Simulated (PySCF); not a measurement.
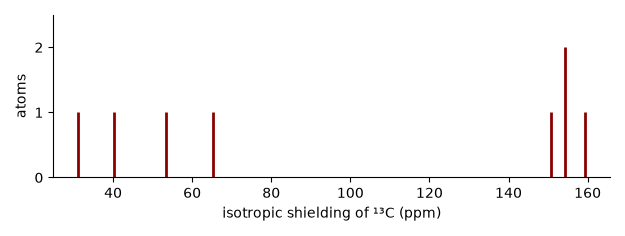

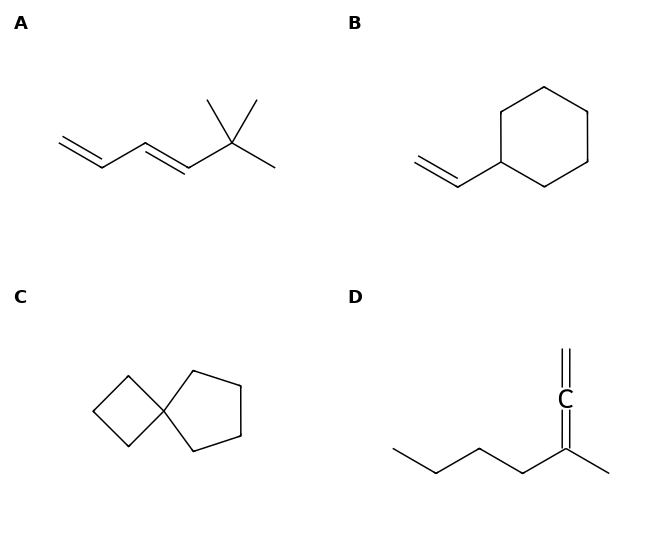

The sticks are computed shieldings of one of the molecules, for one fixed geometry (GFN2-xTB) with near-equal lines merged to their mean. Low shielding means a high chemical shift. Method: GIAO PBE0/pcSseg-1 NMR shielding, non-relativistic, gas phase (PySCF 2.14.0).

> Match the spectrum to a structure.

A, `C=C/C=C/C(C)(C)C`. Its 8 C atoms give lines at 31.3, 40.3, 53.4, 65.2, 150.8, 154.4 (2 atoms), 159.3 ppm.

Time and hardware: 4 timed runs behind this (PBE0/pcSseg-1 NMR shielding; inputs of 22 atoms) took 33 to 40 s of wall time each, on one thread (processor not recorded).
